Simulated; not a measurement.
**From PBEsol to G0W0: WTe2/WTe2/WTe2 (multilayer of trigonal-prismatic sheets)**

Aim: the quasiparticle gap of WTe2/WTe2/WTe2 (multilayer of trigonal-prismatic sheets), starting from PBEsol.

Main program and level: unnamed code; PBEsol, then G0W0 on it, plane waves, PAW.

## Step 1: Set-up

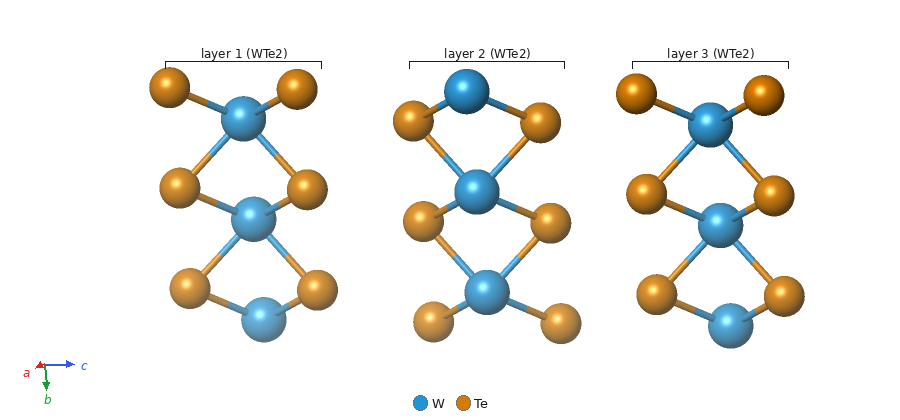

Start, viewed from the side, with the c axis across the page; tungsten blue, tellurium orange. 1×3×1 cells are drawn.

The cell holds 9 atoms: 3 W and 6 Te. Cell: a = 3.441 Å, b = 3.441 Å, c = 57.300 Å, α = 90.0°, β = 90.0°, γ = 120.0°. Regions: layer 1 (WTe2), 3 atoms (1 W and 2 Te); layer 2 (WTe2), 3 atoms (1 W and 2 Te); layer 3 (WTe2), 3 atoms (1 W and 2 Te). Vacuum lies along c.

The structure was relaxed with PBEsol-D3(BJ). The runs that relaxed it are not among those shown. Spin-orbit coupling is left out unless a step names it. The default PAW set here is soft_2. Its files were made with PBE. The Coulomb interaction is cut off across the vacuum.

## Step 2: The PBEsol band structure

Levels along a band path, at the cheap level, show where the edges lie and whether the meshes to come will hold them.

This step: DFT, PBEsol, plane waves, PAW.

input.yaml reads:

```yaml
crystal:
  lattice:
    - [3.4405640781, 0.0, 0.0]
    - [-1.720282039, 2.979615895, 0.0]
    - [0.0, 0.0, 57.3]
  atoms:
    - { symbol: W, position: [0.3333333333, 0.6666666667, 0.3832128411] }
    - { symbol: Te, position: [0.6666666667, 0.3333333333, 0.4151189316] }
    - { symbol: Te, position: [0.6666666667, 0.3333333333, 0.3513639983] }
    - { symbol: W, position: [0.6666666667, 0.3333333333, 0.5] }
    - { symbol: Te, position: [0.3333333333, 0.6666666667, 0.5318395953] }
    - { symbol: Te, position: [0.3333333333, 0.6666666667, 0.4681604047] }
    - { symbol: W, position: [0.3333333333, 0.6666666667, 0.6167871589] }
    - { symbol: Te, position: [0.6666666667, 0.3333333333, 0.6486360017] }
    - { symbol: Te, position: [0.6666666667, 0.3333333333, 0.5848810684] }
  periodic: [true, true, false]
kpoints:
  mp_grid: { grid: [6, 6, 1] }
  band_path:
    path:
      - [0, 0, 0]
      - [0.5, 0, 0]
      - [0.3333333333333, 0.3333333333333, 0]
      - [0, 0, 0]
    npoints: 10
hamiltonian:
  xc: pbesol
scf:
  occupations: { method: fermi_dirac, width: 0.02 }
  n_extra_bands: 7
output:
  eigenvalues: true
  write_density: true
  write_potential: true
  elf: true
  volumetric_format: npy
```

On the command line:

```sh
$ dft run input.yaml --threads 3 --pin off --max-ram 92160MiB --backend cuda --events-out ev --progress --plain --runs-dir out --devices 1 --max-vram 13GiB
```

Numbers of over 12 decimals in the logs are rounded to 6 here.

The program printed:

```text
scf.n_extra_bands = 7 over 69 filled bands (N_el = 138.0): the run solves 76 bands
GPUs: using 1 of 1 available (devices: 1).
Engine: dft, x86_64-unknown-linux-gnu
Pseudopotentials: kind: paw
Pseudopotential: W, paw, valence charge 14, recommended cutoff 420 eV (normal), W.paw
Pseudopotential: Te, paw, valence charge 16, recommended cutoff 420 eV (normal), Te.paw
Functional definition: PBEsol
  exchange = pbesol_x
  correlation = pbesol_c
device memory: the entry about to start is reckoned to put 6.7 GiB on a device that reports 50.7 GiB free (of which the cap on the GPU budget leaves the run 13.0 GiB)
GPU FFT provider: cuFFT
GPU libraries: cuBLAS 13.8.2, cuFFT 12.4.0, cuSOLVER 12.3.4
Crystal: 9 atoms, lattice volume = 587.414 Å³
Basis set: ecut = 420 eV, 11435 PW (Γ)
Bands: 76, of which v1, the nominal top of the filled ones, is band 69 counted from 1 (68 counted from 0)
Symmetry: 12 space group operations
Space group: P-6m2 (ITA 187), of the structure as read, at distance tolerance 8.4e-5 Å
k-points: 7 of 36 (time reversal used)
Non-local potential: W, projectors of the file, l = 0: 3, l = 1: 2, l = 2: 2, l = 3: 1
Non-local potential: Te, projectors of the file, l = 0: 2, l = 1: 2, l = 2: 2, l = 3: 2
PAW form: soft (Blöchl's): semilocal exchange-correlation on the pseudo side does not see the compensation charge
PAW frozen core: W, regenerated for the run's functional, and the local potential with it (the file was generated under x = pbe(κ = 0.804, μ = 0.219515), c = pbe(β = 0.066725))
PAW frozen core: Te, regenerated for the run's functional, and the local potential with it (the file was generated under x = pbe(κ = 0.804, μ = 0.219515), c = pbe(β = 0.066725))
PAW one-centre angular grid: W, 590 points (default); XC on 64 Gauss nodes
PAW one-centre angular grid: Te, 590 points (default); XC on 64 Gauss nodes
Initial density: superposition of atomic densities (neutral atoms: chi_scale 0, normalization atom), corrected by the library's trained network
Initial wavefunctions: pseudopotential atomic-orbital guess
GPU buffer pool allocated for 221184 grid points (all kernels)
GPU transforms: local potential and band sums: pruned to the plane-wave sphere, on 24×24×384
Functional: x = pbesol(κ = 0.804, μ = 0.123457), c = pbesol(β = 0.046)
SCF iter   1: F=—  HF=-72179.351382 eV  |F-HF|=—  |Δ(HF+E_count)|=         —  Δρ=2.93e-3  dr2=7.16e-2  ethr=1.77e-3  ⟨swp⟩=12.1  Hψ=3167  notcnv=0
preconditioner: auto → Resta (q_TF=auto, 2.143 Å⁻¹)  ε∞=3.7  [insulator: Δε(μ)=0.787 eV  Ē_g=6.860 eV  σ=0.020 eV  W_gap=1.00  n_scr=80 (ndim 8)  ℏωp=11.3 eV  f_vac=0.636  D(μ)=0.00/eV (n_scr^D=0)  ε∞_Penn≈3.7  vacuum switching on, ρ_ref=3.4e-3 e/Å³]
SCF iter   2: F=—  HF=-72179.352646 eV  |F-HF|=—  |Δ(HF+E_count)|=   1.26e-3  Δρ=1.70e-3  dr2=8.01e-2  ethr=5.19e-5  ⟨swp⟩=4.9  Hψ=1361  notcnv=0  defer=10
SCF iter   3: F=—  HF=-72179.351298 eV  |F-HF|=—  |Δ(HF+E_count)|=   1.35e-3  Δρ=1.13e-3  dr2=1.65e-2  ethr=5.19e-5  ⟨swp⟩=4.9  Hψ=828  notcnv=0  defer=10
SCF iter   4: F=—  HF=-72179.351576 eV  |F-HF|=—  |Δ(HF+E_count)|=   2.77e-4  Δρ=4.65e-4  dr2=3.47e-3  ethr=1.20e-5  ⟨swp⟩=3.1  Hψ=828  notcnv=0  defer=10
SCF iter   5: F=—  HF=-72179.351811 eV  |F-HF|=—  |Δ(HF+E_count)|=   2.35e-4  Δρ=1.54e-4  dr2=4.49e-4  ethr=2.51e-6  ⟨swp⟩=3.0  Hψ=832  notcnv=0  defer=10
SCF iter   6: F=—  HF=-72179.352440 eV  |F-HF|=—  |Δ(HF+E_count)|=   6.29e-4  Δρ=4.21e-5  dr2=3.28e-5  ethr=3.26e-7  ⟨swp⟩=3.0  Hψ=835  notcnv=0  defer=10
SCF iter   7: F=—  HF=-72179.352816 eV  |F-HF|=—  |Δ(HF+E_count)|=   3.77e-4  Δρ=2.94e-5  dr2=2.08e-5  ethr=2.38e-8  ⟨swp⟩=3.9  Hψ=1041  notcnv=0  defer=10
SCF iter   8: F=—  HF=-72179.352817 eV  |F-HF|=—  |Δ(HF+E_count)|=   1.10e-6  Δρ=1.56e-5  dr2=3.03e-6  ethr=1.50e-8  ⟨swp⟩=2.9  Hψ=808  notcnv=0  defer=10
SCF iter   9: F=—  HF=-72179.352819 eV  |F-HF|=—  |Δ(HF+E_count)|=   1.21e-6  Δρ=4.65e-6  dr2=2.62e-7  ethr=2.20e-9  ⟨swp⟩=3.0  Hψ=895  notcnv=0  defer=10
SCF iter  10: F=-72179.352819 eV  HF=-72179.352819 eV  |F-HF|=1.72e-8  |Δ(HF+E_count)|=   1.51e-7  Δρ=1.47e-6  dr2=3.76e-8  ethr=7.25e-11  ⟨swp⟩=15.1  Hψ=2238  notcnv=0
SCF 1 converged in 10 iterations: F = -72179.352819 eV  dr2 = 3.76e-8
  greatest PAW one-centre occupation: 1.000 electrons in one spin orbital (limit 2), on the W atom at site 6 (counted from 0), in its partial waves of l = 0
device memory: the entry about to start is reckoned to put 4.9 GiB on a device that reports 59.4 GiB free (of which the cap on the GPU budget leaves the run 13.0 GiB)
NSCF: frozen V_eff on 31 k-points
WARN: The output density's exchange-correlation potential varies sharply where the density is thin. Do not read a vacuum level from v_tot or v_xc, or from such a field of the output density. On a cell that repeats whose density bears no net charge and no dipole along the vacuum's axis use v_es (v_loc + v_h of the components); under efield.dipole_correction with no amplitude use v_es + v_field, which holds any externa [...]
SCF converged after 10 iterations
Free energy (F): -72179.352819 eV
Harris-Foulkes:  -72179.352819 eV  (|F-HF|=1.72e-8)
Internal energy: -72179.352819 eV  (E = F + TS)
E sigma→0 (E₀):  -72179.352819 eV
Fermi energy:    -4.122822 eV
--- Per-component energies (eV) ---
  E_band       = -4224.065774
  E_kinetic    = 2452.671393
  E_local      = -1313165.838159  (includes V_loc(G=0)·N_el)
  E_nonlocal   = -1832.032942
  E_hartree    = 656170.180222
  E_xc         = -1542.413368
  E_vxc        = -1349.761406  (∫ρ·V_xc dr)
  E_paw        = -52820.973612  (= ΣΔE_a)
  E_vpaw       = -2669.488344  (= ΣTr[D̂ρ^β])
  E_aug_tail   = -0.001314  (compensation charges beyond the density's cutoff)
  E_ewald      = 638556.140693
  E_core_change = 2.914268  (= ΣΔE_core)
  E_smearing   = -0.000000  (= −TS)
  E_closure    = -0.000000  (closes the sum)
  Σ components = -72179.352819   (vs F -72179.352819, Δ=0.00e0)
--- Band table (eV; the first three rows and the last of 7) ---
  k-point 0: bands = [... 65 lower, -5.4317, -5.4317, -4.6018, -4.5168, -1.4399 (-1.4399°), -1.4399 (-1.4399°), -1.3866, -1.3866, ... 3 higher]
  k-point 1: bands = [... 65 lower, -5.6364, -5.6108, -5.0764, -4.9816, -2.6034, -2.4963, -2.3328, -2.1449, ... 3 higher]
  k-point 2: bands = [... 65 lower, -5.8769, -5.4491, -5.3137, -5.2237, -3.2019, -2.9996, -2.7450, -2.7407, ... 3 higher]
  k-point 6: bands = [... 65 lower, -6.6042, -4.9592, -4.7834, -4.5813, -3.3909, -3.3309, -3.3190, -3.3181, ... 3 higher]
  ° read free of the cell's end (the report's vacuum.weakly_bound_levels)
```

Elapsed: 8.5 s, on 1 × NVIDIA H100 80GB HBM3 (shared by 6 runs) with 3 threads of AMD EPYC 7R13 (Zen 3), shared host; peak memory 1.1 GiB; 10 s of CPU time.

The column dr2 measures how far the density is from self-consistency, as an energy; F and HF (Harris–Foulkes) agree once it is small.

Numbers from this step:

| Item | Value |
| --- | --- |
| filled bands | 69 |
| gap | 0.7238 eV |
| valence top at | Γ |
| conduction bottom at | k = (0.200, 0.200, 0.000) |
| least direct gap | 1.190 eV |
| cell height | 57.3 Å |
| thickness between outer atoms | 17.03 Å |
| ionisation potential (top face) | 4.517 eV |
| electron affinity (top face) | 3.793 eV |

The gap is indirect, with the least direct gap 0.47 eV higher.

Electronic bands along the path, in eV, zero at the top of the highest nominally filled band:

```tsv
point	band 66	band 67	band 68	band 69	band 70	band 71	band 72	band 73
Γ	-0.91	-0.91	-0.09	0.00	3.08	3.08	3.13	3.13
M	-1.28	-0.73	-0.50	-0.32	1.79	1.83	1.86	1.88
K	-2.09	-0.44	-0.27	-0.06	1.13	1.19	1.20	1.20
Γ	-0.91	-0.91	-0.09	0.00	3.08	3.08	3.13	3.13
```

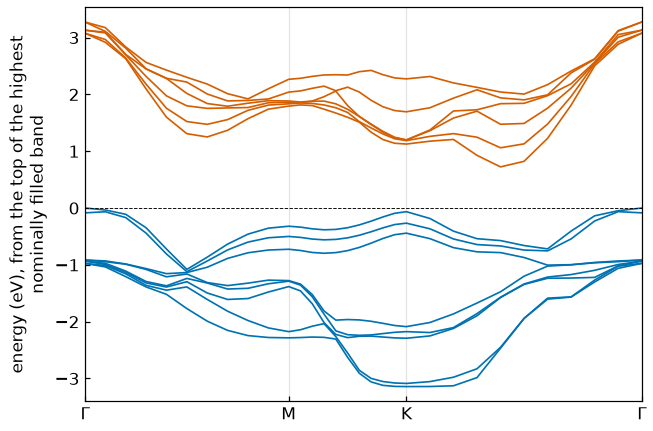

Electronic bands along the path; lines of filled and empty bands in two colours.

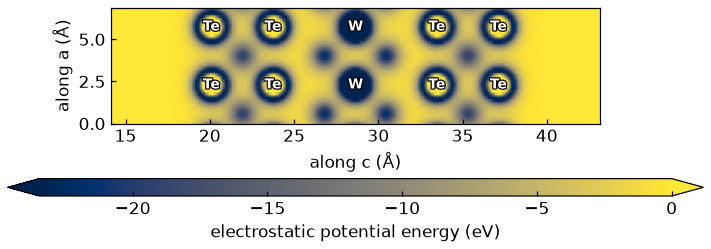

Electrostatic potential energy in the ca plane at fractional y = 0.333, with atoms of Te and W within 0.2 Å of it. With pseudopotentials it is smooth inside the atoms' cores, unlike the true potential. The far vacuum is left out of the map.

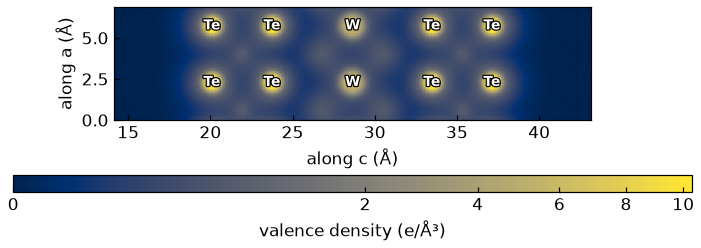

Valence density in the ca plane at fractional y = 0.333, with atoms of Te and W within 0.2 Å of it. It is the smooth field of the valence electrons, not physical close to the nuclei. The colour scale is stretched toward low values. The far vacuum is left out of the map.

(Continued in part 2 of 2.)

[Paths, hosts, dates, memory and timing lines, banners, echoed tables and standing remarks are left out of the program output.]

[Logs are printed without paths, hosts, clocks, repeated set-up lines and the standing remarks that a program may print on its own settings, such as how far it seeks lower states.]

[Runs of the session that timed out or met a known fault of the program may be left out.]

[Cells called generated may have been cut or substituted from an entry of the Crystallography Open Database or the Materials Project.]

[Hosts, paths, dates, database ids (printed as entryN), source tags and the programs' standing remarks are cut or masked in the printed files.]
